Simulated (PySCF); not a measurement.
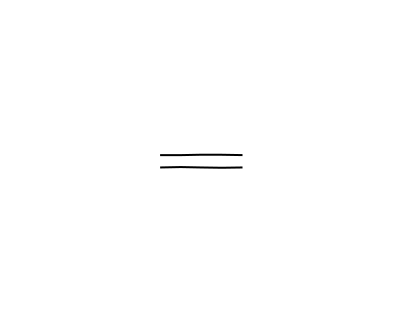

Structural formula above. Computed geometry: PBE0-D3(BJ)/def2-SVP optimisation. No frequency run is at hand to confirm it as a minimum.

Describe the 3D structure.

It has 6 atoms: 2 carbon and 4 hydrogen (C₂H₄). SMILES: `C=C`. It has no ring. Among its groups: alkene. The point group is D2h. All atoms lie on one plane. Coordination: 2 C trigonal planar.

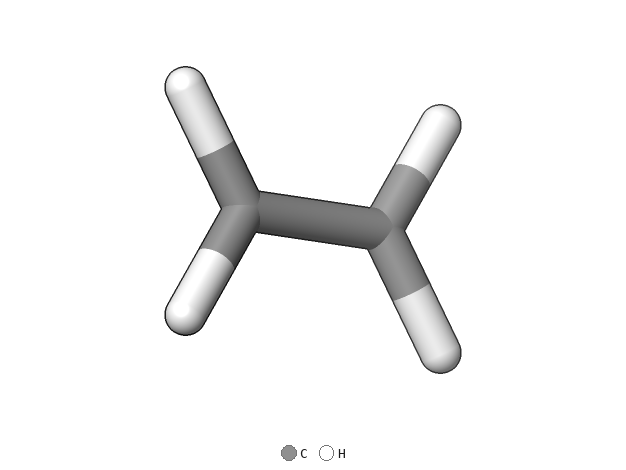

The PBE0-D3(BJ)/def2-SVP geometry optimisation behind this (6 atoms in its input) needed 3.1 s (wall time) on one thread (processor not recorded).
